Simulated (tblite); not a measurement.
Geometry relaxation of C₇F₅N

- system: C₇F₅N (Isocyanopentafluorobenzene), SMILES [C-]#[N+]c1c(F)c(F)c(F)c(F)c1F
- method: GFN2-xTB geometry optimisation, gas phase (tblite 0.8.0)

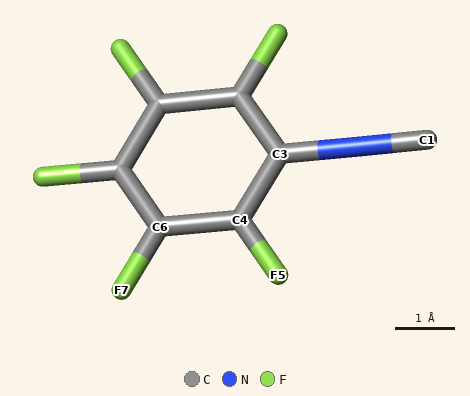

**Figure 1.** The starting structure (stick view, seen at a tilt; atoms are numbered from 1 in the order of the input). Bond lengths as drawn: C–C 1.38 to 1.41 Å, C–F 1.33 to 1.34 Å and C–N 1.18 to 1.37 Å.

**Results in brief**

- outcome: converged
- total energy: −1127.9914 eV
- hardware: 2 CPU threads, shared host
- peak memory: 0.18 GiB

**The input**
```
{"job": {"kind": "relax", "xc": "GFN2-xTB", "basis": "xTB"}, "charge": 0, "multiplicity": 1}
C      3.565000    -0.065700    -0.747300
N      2.405000    -0.038100    -0.516100
C      1.064900    -0.022400    -0.219500
C      0.322800     1.146200    -0.464500
F      0.916800     2.230000    -0.945500
C     -1.041800     1.159800    -0.173100
F     -1.748100     2.276500    -0.396600
C     -1.652500     0.033700     0.349700
F     -2.965000     0.048900     0.621000
C     -0.924900    -1.127600     0.580900
F     -1.523900    -2.218000     1.071900
C      0.436100    -1.155700     0.294100
F      1.141300    -2.267100     0.527100
```

The first line tells a small driver script what to run in tblite; the rest is the geometry in Å.

Launch command:
```bash
OMP_NUM_THREADS=2 python <driver script> task.json out
```

**The program's output**
```
step      E/eV     max force
  0   -1127.95322    1.859
  1   -1127.93655    3.818
  2   -1127.98387    0.571
  3   -1127.98818    0.269
  4   -1127.99010    0.084
  5   -1127.99075    0.059
  6   -1127.99117    0.039
  7   -1127.99125    0.028
  8   -1127.99131    0.018
  9   -1127.99137    0.025
 10   -1127.99140    0.016
 11   -1127.99142    0.009
```

**Trajectory as extended XYZ (Å, eV, eV/Å), 12 frames, from step=0 to step=11**
```
13
Properties=species:S:1:pos:R:3:forces:R:3 step=0 energy=-1127.95322
C     3.5650   -0.0657   -0.7473   -1.8270   0.0550   0.3400
N     2.4050   -0.0381   -0.5161    1.1890  -0.1100  -0.1280
C     1.0649   -0.0224   -0.2195    0.7770   0.3800  -0.4110
C     0.3228    1.1462   -0.4645   -0.1680  -0.4300   0.2630
F     0.9168    2.2300   -0.9455    0.0210  -0.0250  -0.0330
C    -1.0418    1.1598   -0.1731    0.2190   0.6930  -0.2410
F    -1.7481    2.2765   -0.3966    0.1200  -0.3290   0.0770
C    -1.6525    0.0337    0.3497   -0.7400  -0.2320   0.1570
F    -2.9650    0.0489    0.6210    0.3640   0.0350  -0.0680
C    -0.9249   -1.1276    0.5809    0.0530  -0.3780   0.1070
F    -1.5239   -2.2180    1.0719    0.0950   0.2890  -0.1010
C     0.4361   -1.1557    0.2941    0.0230  -0.2080   0.1230
F     1.1413   -2.2671    0.5271   -0.1260   0.2580  -0.0850
13
Properties=species:S:1:pos:R:3:forces:R:3 step=1 energy=-1127.93655
C     3.5389   -0.0649   -0.7424    3.0610  -0.0630  -0.6380
N     2.4220   -0.0397   -0.5179   -3.7260   0.0510   0.8320
C     1.0760   -0.0170   -0.2254    0.3060  -0.2100  -0.0800
C     0.3204    1.1400   -0.4607    0.2250  -0.0790   0.0430
F     0.9171    2.2296   -0.9459   -0.0430  -0.1270   0.0190
C    -1.0387    1.1697   -0.1765   -0.1520  -0.3640   0.1930
F    -1.7464    2.2718   -0.3955   -0.0420   0.0430  -0.0110
C    -1.6631    0.0304    0.3519    0.3370   0.1070  -0.1770
F    -2.9598    0.0494    0.6201   -0.1580   0.0300   0.0390
C    -0.9241   -1.1330    0.5825    0.0040   0.2100  -0.0800
F    -1.5225   -2.2138    1.0705   -0.0400  -0.0370   0.0370
C     0.4364   -1.1587    0.2959    0.2080   0.4160  -0.1450
F     1.1395   -2.2634    0.5259    0.0190   0.0210  -0.0310
13
Properties=species:S:1:pos:R:3:forces:R:3 step=2 energy=-1127.98387
C     3.5516   -0.0651   -0.7452   -0.5480   0.0160   0.0930
N     2.4034   -0.0397   -0.5133    0.5670  -0.0340  -0.0560
C     1.0802   -0.0170   -0.2271   -0.2580  -0.2110   0.0640
C     0.3212    1.1382   -0.4597    0.1090   0.0340   0.0200
F     0.9169    2.2288   -0.9459   -0.0420  -0.1320   0.0240
C    -1.0389    1.1697   -0.1761   -0.0810  -0.3940   0.1830
F    -1.7463    2.2710   -0.3953   -0.0460   0.0660  -0.0160
C    -1.6634    0.0303    0.3513    0.3460   0.0980  -0.1660
F    -2.9596    0.0497    0.6201   -0.1780   0.0270   0.0410
C    -0.9239   -1.1329    0.5823    0.0610   0.2390  -0.1020
F    -1.5225   -2.2132    1.0704   -0.0350  -0.0500   0.0400
C     0.4378   -1.1568    0.2954    0.0700   0.3310  -0.0950
F     1.1392   -2.2624    0.5254    0.0360   0.0080  -0.0280
13
Properties=species:S:1:pos:R:3:forces:R:3 step=3 energy=-1127.98818
C     3.5498   -0.0650   -0.7450   -0.1690   0.0110   0.0180
N     2.4056   -0.0400   -0.5132    0.0190  -0.0410   0.0560
C     1.0763   -0.0203   -0.2259    0.1080   0.1100  -0.1100
C     0.3229    1.1391   -0.4597   -0.0480  -0.0900   0.0860
F     0.9163    2.2271   -0.9456   -0.0150  -0.0790   0.0030
C    -1.0403    1.1637   -0.1734    0.1150   0.1770  -0.0590
F    -1.7471    2.2723   -0.3956    0.0520  -0.1260   0.0290
C    -1.6579    0.0319    0.3489   -0.2470  -0.1000   0.0380
F    -2.9624    0.0500    0.6207    0.1190   0.0230  -0.0230
C    -0.9232   -1.1293    0.5809    0.0540  -0.0660   0.0020
F    -1.5230   -2.2142    1.0711    0.0600   0.1300  -0.0410
C     0.4388   -1.1521    0.2939   -0.0110  -0.0800   0.0540
F     1.1398   -2.2627    0.5252   -0.0350   0.1300  -0.0520
13
Properties=species:S:1:pos:R:3:forces:R:3 step=4 energy=-1127.99010
C     3.5479   -0.0649   -0.7448   -0.0180   0.0060  -0.0100
N     2.4052   -0.0405   -0.5123   -0.0540  -0.0270   0.0580
C     1.0777   -0.0194   -0.2272   -0.0010   0.0010  -0.0350
C     0.3226    1.1380   -0.4586   -0.0060  -0.0280   0.0470
F     0.9160    2.2260   -0.9455   -0.0100  -0.0670   0.0010
C    -1.0392    1.1651   -0.1738    0.0210  -0.0140   0.0220
F    -1.7465    2.2709   -0.3953    0.0220  -0.0540   0.0130
C    -1.6602    0.0310    0.3491   -0.0290  -0.0170  -0.0280
F    -2.9613    0.0503    0.6205    0.0120   0.0190  -0.0020
C    -0.9226   -1.1297    0.5807    0.0170   0.0230  -0.0200
F    -1.5224   -2.2128    1.0706    0.0350   0.0640  -0.0140
C     0.4389   -1.1523    0.2943    0.0070   0.0280   0.0060
F     1.1394   -2.2611    0.5245    0.0030   0.0670  -0.0370
13
Properties=species:S:1:pos:R:3:forces:R:3 step=5 energy=-1127.99075
C     3.5466   -0.0647   -0.7449    0.0230   0.0040  -0.0150
N     2.4045   -0.0411   -0.5109   -0.0380  -0.0190   0.0410
C     1.0779   -0.0193   -0.2282   -0.0320  -0.0210   0.0000
C     0.3226    1.1371   -0.4574    0.0010  -0.0030   0.0240
F     0.9158    2.2243   -0.9454   -0.0010  -0.0410  -0.0050
C    -1.0386    1.1648   -0.1732   -0.0060  -0.0460   0.0320
F    -1.7461    2.2696   -0.3950    0.0090  -0.0220   0.0070
C    -1.6609    0.0305    0.3484    0.0200   0.0010  -0.0320
F    -2.9610    0.0508    0.6205   -0.0180   0.0150   0.0020
C    -0.9220   -1.1292    0.5802    0.0030   0.0390  -0.0220
F    -1.5217   -2.2112    1.0703    0.0220   0.0270   0.0000
C     0.4392   -1.1515    0.2944   -0.0060   0.0370  -0.0050
F     1.1394   -2.2595    0.5236    0.0230   0.0290  -0.0260
13
Properties=species:S:1:pos:R:3:forces:R:3 step=6 energy=-1127.99117
C     3.5455   -0.0645   -0.7452    0.0250   0.0020  -0.0110
N     2.4037   -0.0421   -0.5091   -0.0030  -0.0110   0.0170
C     1.0774   -0.0196   -0.2290   -0.0220  -0.0160   0.0200
C     0.3225    1.1363   -0.4559    0.0020   0.0130   0.0020
F     0.9155    2.2221   -0.9455    0.0090  -0.0090  -0.0120
C    -1.0382    1.1638   -0.1723   -0.0180  -0.0290   0.0190
F    -1.7454    2.2680   -0.3946   -0.0020   0.0040   0.0030
C    -1.6614    0.0300    0.3473    0.0150   0.0130  -0.0170
F    -2.9610    0.0515    0.6205   -0.0240   0.0080   0.0010
C    -0.9214   -1.1280    0.5794   -0.0180   0.0140  -0.0090
F    -1.5206   -2.2094    1.0701    0.0110  -0.0020   0.0100
C     0.4392   -1.1501    0.2945   -0.0060   0.0090  -0.0070
F     1.1399   -2.2575    0.5223    0.0290   0.0030  -0.0150
13
Properties=species:S:1:pos:R:3:forces:R:3 step=7 energy=-1127.99125
C     3.5454   -0.0644   -0.7454    0.0090   0.0020  -0.0060
N     2.4036   -0.0426   -0.5084    0.0080  -0.0080   0.0100
C     1.0771   -0.0198   -0.2290   -0.0040  -0.0020   0.0170
C     0.3225    1.1363   -0.4555    0.0000   0.0060   0.0000
F     0.9156    2.2214   -0.9458    0.0100   0.0000  -0.0130
C    -1.0382    1.1634   -0.1718   -0.0070  -0.0020   0.0040
F    -1.7453    2.2677   -0.3944   -0.0040   0.0080   0.0030
C    -1.6616    0.0300    0.3468   -0.0040   0.0020  -0.0040
F    -2.9613    0.0518    0.6204   -0.0180   0.0060  -0.0020
C    -0.9215   -1.1276    0.5791   -0.0100   0.0030  -0.0050
F    -1.5201   -2.2090    1.0701    0.0040  -0.0100   0.0130
C     0.4391   -1.1498    0.2944   -0.0100  -0.0040  -0.0040
F     1.1404   -2.2569    0.5218    0.0250  -0.0010  -0.0120
13
Properties=species:S:1:pos:R:3:forces:R:3 step=8 energy=-1127.99131
C     3.5454   -0.0643   -0.7457   -0.0060   0.0010  -0.0020
N     2.4038   -0.0430   -0.5078    0.0110  -0.0050   0.0060
C     1.0768   -0.0199   -0.2286    0.0100   0.0070   0.0110
C     0.3224    1.1363   -0.4552    0.0020   0.0010  -0.0010
F     0.9159    2.2210   -0.9462    0.0070   0.0010  -0.0100
C    -1.0384    1.1632   -0.1715    0.0010   0.0140  -0.0050
F    -1.7453    2.2676   -0.3943   -0.0050   0.0080   0.0030
C    -1.6618    0.0300    0.3465   -0.0180  -0.0010   0.0040
F    -2.9618    0.0521    0.6204   -0.0080   0.0050  -0.0040
C    -0.9218   -1.1273    0.5788   -0.0070  -0.0140   0.0010
F    -1.5198   -2.2088    1.0704    0.0010  -0.0090   0.0120
C     0.4388   -1.1498    0.2943   -0.0010  -0.0110  -0.0030
F     1.1413   -2.2565    0.5211    0.0130   0.0030  -0.0100
13
Properties=species:S:1:pos:R:3:forces:R:3 step=9 energy=-1127.99137
C     3.5455   -0.0642   -0.7459   -0.0150   0.0000   0.0010
N     2.4040   -0.0435   -0.5071    0.0080  -0.0010   0.0040
C     1.0768   -0.0199   -0.2280    0.0160   0.0130   0.0040
C     0.3225    1.1364   -0.4550    0.0000  -0.0050  -0.0010
F     0.9163    2.2206   -0.9467    0.0030   0.0000  -0.0070
C    -1.0385    1.1632   -0.1713    0.0080   0.0210  -0.0110
F    -1.7454    2.2677   -0.3940   -0.0030   0.0060   0.0030
C    -1.6624    0.0301    0.3462   -0.0170  -0.0080   0.0090
F    -2.9624    0.0525    0.6202    0.0000   0.0040  -0.0060
C    -0.9222   -1.1274    0.5785    0.0030  -0.0160   0.0020
F    -1.5194   -2.2089    1.0709   -0.0040  -0.0090   0.0100
C     0.4385   -1.1499    0.2941   -0.0010  -0.0090  -0.0010
F     1.1423   -2.2561    0.5204    0.0030   0.0040  -0.0080
13
Properties=species:S:1:pos:R:3:forces:R:3 step=10 energy=-1127.99140
C     3.5455   -0.0641   -0.7462   -0.0120   0.0000   0.0020
N     2.4042   -0.0439   -0.5064    0.0020   0.0020   0.0030
C     1.0769   -0.0198   -0.2275    0.0090   0.0090   0.0010
C     0.3225    1.1365   -0.4549    0.0010  -0.0030  -0.0010
F     0.9166    2.2204   -0.9473   -0.0010  -0.0020  -0.0030
C    -1.0386    1.1634   -0.1713    0.0050   0.0110  -0.0080
F    -1.7455    2.2679   -0.3938    0.0000   0.0030   0.0030
C    -1.6629    0.0300    0.3461   -0.0060  -0.0050   0.0060
F    -2.9630    0.0529    0.6200    0.0060   0.0020  -0.0070
C    -0.9225   -1.1276    0.5784    0.0020  -0.0150   0.0050
F    -1.5192   -2.2093    1.0716   -0.0040  -0.0040   0.0060
C     0.4383   -1.1501    0.2939    0.0040  -0.0030  -0.0010
F     1.1432   -2.2558    0.5196   -0.0060   0.0040  -0.0060
13
Properties=species:S:1:pos:R:3:forces:R:3 step=11 energy=-1127.99142
C     3.5455   -0.0641   -0.7463   -0.0050  -0.0010   0.0010
N     2.4043   -0.0440   -0.5061   -0.0020   0.0040   0.0030
C     1.0771   -0.0196   -0.2272    0.0010   0.0040   0.0010
C     0.3226    1.1365   -0.4549   -0.0020  -0.0010  -0.0010
F     0.9167    2.2203   -0.9476   -0.0010  -0.0020  -0.0030
C    -1.0386    1.1635   -0.1713    0.0030   0.0010  -0.0030
F    -1.7456    2.2681   -0.3937    0.0010   0.0010   0.0030
C    -1.6630    0.0300    0.3462    0.0050  -0.0030   0.0030
F    -2.9632    0.0530    0.6198    0.0060   0.0010  -0.0060
C    -0.9227   -1.1279    0.5784    0.0030  -0.0040   0.0020
F    -1.5192   -2.2095    1.0719   -0.0030  -0.0030   0.0040
C     0.4383   -1.1501    0.2938   -0.0010   0.0020   0.0000
F     1.1435   -2.2557    0.5193   -0.0050   0.0010  -0.0050
```

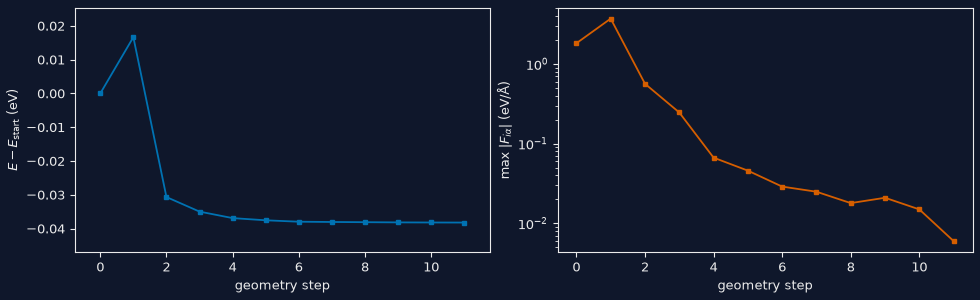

**Figure 2.** Progress of the relaxation, step by step (steps are counted from 0).

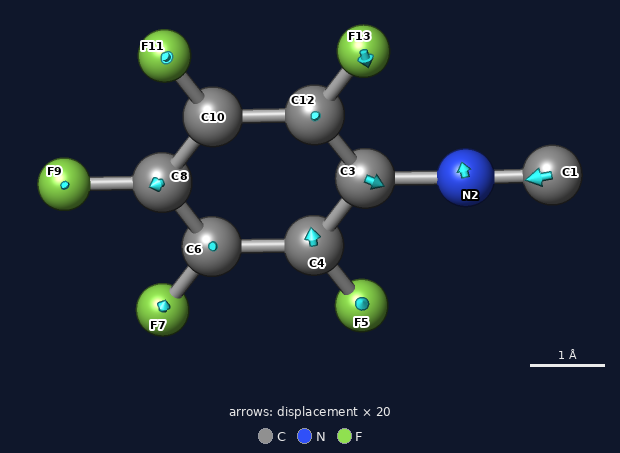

**Figure 3.** The starting structure with the displacements as teal arrows, magnified 20 times (ball-and-stick view, seen at a tilt). The two geometries are laid on each other by the best rigid fit. Over 11 geometry steps the energy falls by 0.038 eV. Largest force component: 1.8 eV/Å at the start, 0.006 eV/Å at the end. C1 moves most after the best rigid fit: 0.020 Å. Largest moves by element: C 0.020 Å, F 0.014 Å, N 0.012 Å. Among the contacts that change: C1–N2 1.183 → 1.166 Å, N2–C3 1.373 → 1.356 Å, C6–C8 1.384 → 1.394 Å, C10–F11 1.337 → 1.330 Å. (Atoms are counted from 1 in the order of the input.)

The GFN2-xTB geometry optimisation behind this (13 atoms in its input) took 0.08 s (wall time) on 2 threads of Intel Xeon Platinum 8559C. The machine was shared with other jobs.
